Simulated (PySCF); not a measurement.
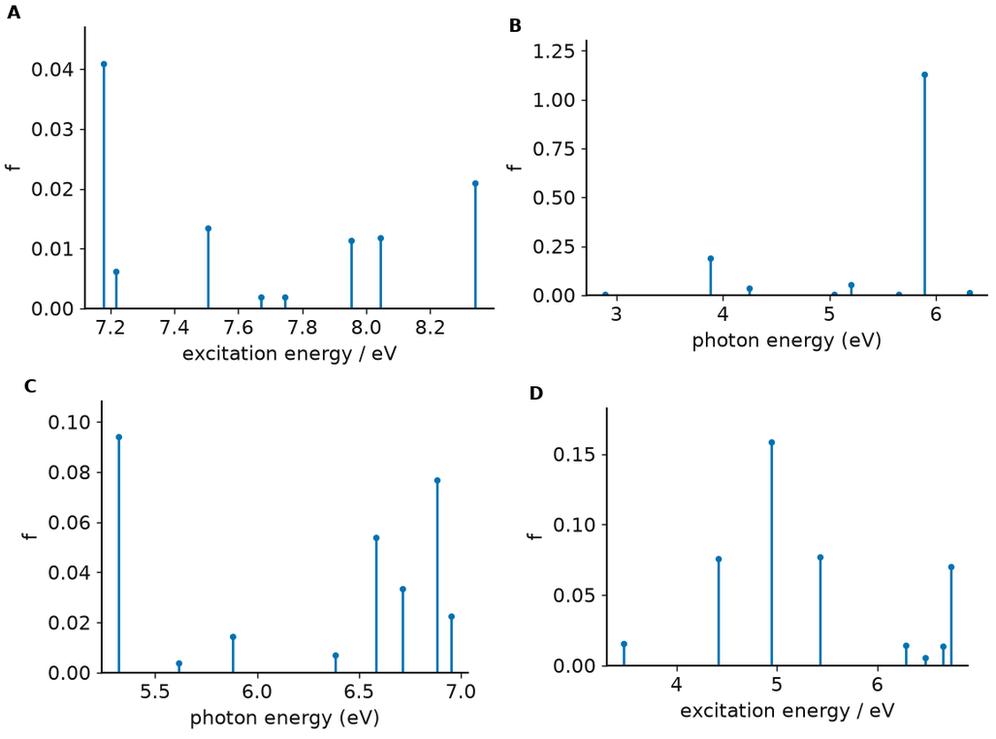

Vertical TDDFT excitations, ωB97X-D/def2-SVPD with PySCF 2.14.0, at a GFN2-xTB geometry (no frequency check), gas phase. Each panel shows the lowest singlet states that were computed.

Assign the panels.
1. C₄H₉ClO₂Si, SMILES C[C@@H]1O[C@@H](CCl)O[SiH2]1
2. C₂H₁₀GeSSi₂, SMILES C=C([SiH2][GeH3])S[SiH3], singlet
3. C₅H₇AsBN, SMILES CCC#CB([AsH2])C#N
4. C₆H₅AsBN, SMILES CC#CC#CB([AsH2])C#N

A: 1 (S1 at 7.18 eV, brightest at 7.18 eV)
B: 4 (S1 at 2.89 eV, brightest at 5.89 eV)
C: 2 (S1 at 5.32 eV, brightest at 5.32 eV)
D: 3 (S1 at 3.47 eV, brightest at 4.94 eV)

Limits of at least one run: core orbitals are frozen in the response; one conformer of a flexible molecule; the tight-binding geometry is rougher than a DFT one and adds to the error.

Time and hardware: 4 timed runs behind this (TDDFT wB97X-D/def2-SVPD; inputs of 14 to 17 atoms) took 1.8 to 3.7 min of wall time each, on one thread of AMD EPYC or Intel Xeon at 2.5 GHz. The hosts were shared with other jobs.
